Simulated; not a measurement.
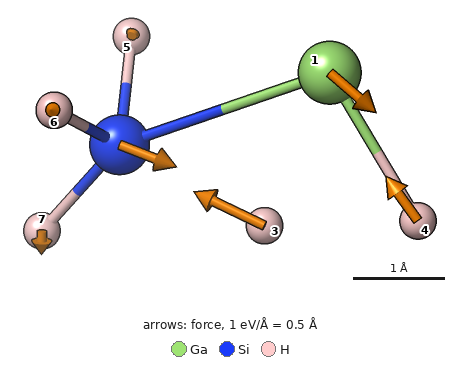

Starting geometry of GaSiH5 with the computed forces as orange arrows. The picture is a ball-and-stick view, seen at a tilt.

The reaction that was planned forms Si2–H3 and breaks Ga1–Si2, Ga1–H3 (atoms numbered from 1 in input order).

These are results of RKS PBE0-D4/def2-SVP, not measurements.

Input file:
```yaml
crystal:
  periodic: [false, false, false]
  atoms:
    - {symbol: Ga, position_ang: [-0.981500, -0.604400, 1.537300]}
    - {symbol: Si, position_ang: [0.701700, 0.418500, -0.351100]}
    - {symbol: H, position_ang: [-0.874300, -0.572400, -0.483400]}
    - {symbol: H, position_ang: [-2.313000, -1.367900, 0.405200]}
    - {symbol: H, position_ang: [1.797900, -0.254400, 0.382200]}
    - {symbol: H, position_ang: [0.489400, 1.758000, 0.237900]}
    - {symbol: H, position_ang: [1.179700, 0.622700, -1.728100]}
basis:
  gaussian: {orbitals: def2-SVP}
hamiltonian: {xc: pbe0, dispersion: d4}
relax: {f_tol: 0.08, max_steps: 120, escape_saddle: false, constraints: [{distance: [1, 2]}, {distance: [0, 1]}, {distance: [0, 2]}]}
```

Run as
```bash
dft run in.yaml --threads 2 --pin off --events-out ev --progress --plain --max-ram 4352MiB
```

Q: What follows when this structure is relaxed?

A: It isn't relaxed: the largest force vector, on H3, is 1.80 eV/Å. The final displacements follow the starting forces only in part (cosine between the two patterns 0.47). The atom that moves furthest after the best rigid fit is H7 (0.18 Å). By element the largest moves are H 0.18 Å, Ga 0.14 Å, Si 0.09 Å. Some distances before and after: Ga1–H4 1.907 → 1.668 Å, Si2–H7 1.472 → 1.501 Å, Si2–H5 1.481 → 1.491 Å. Bond angles that change, for instance: Ga1–Si2–H7 154.1° → 140.8°, Ga1–Si2–H5 86.8° → 92.4°, H5–Si2–H6 108.7° → 112.6°. After 2 geometry steps the energy has fallen by 23.2 kJ/mol. The largest force component left free by the constraints goes from 0.95 to 0.069 eV/Å. The run took 5.5 s on 2 threads of Arm Neoverse V2 (shared host).
